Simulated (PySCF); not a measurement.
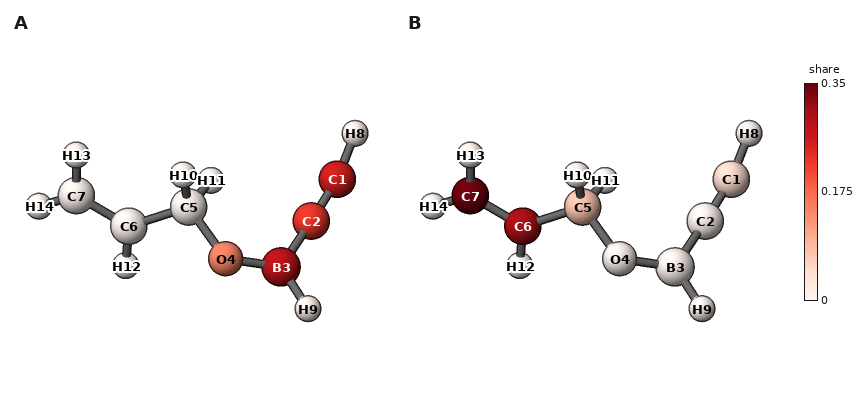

Each panel colours the atoms by their Löwdin share in one orbital (up to four of the largest shares; other atoms are shown as zero). Geometry: a distorted geometry made from a computed GFN2-xTB structure, not a minimum. Method: PBE0/def2-SVPD (PySCF 2.14.0).

> The panels show the HOMO, LUMO, in some order. Which is which?

A: LUMO, −1.32 eV; B3 0.27, C1 0.25, C2 0.22, O4 0.14
B: HOMO, −7.53 eV; C7 0.34, C6 0.29, C5 0.07, C1 0.04

The TDDFT PBE0/def2-SVPD run behind this (14 atoms in its input) needed 44 s of wall time on one thread (processor not recorded).
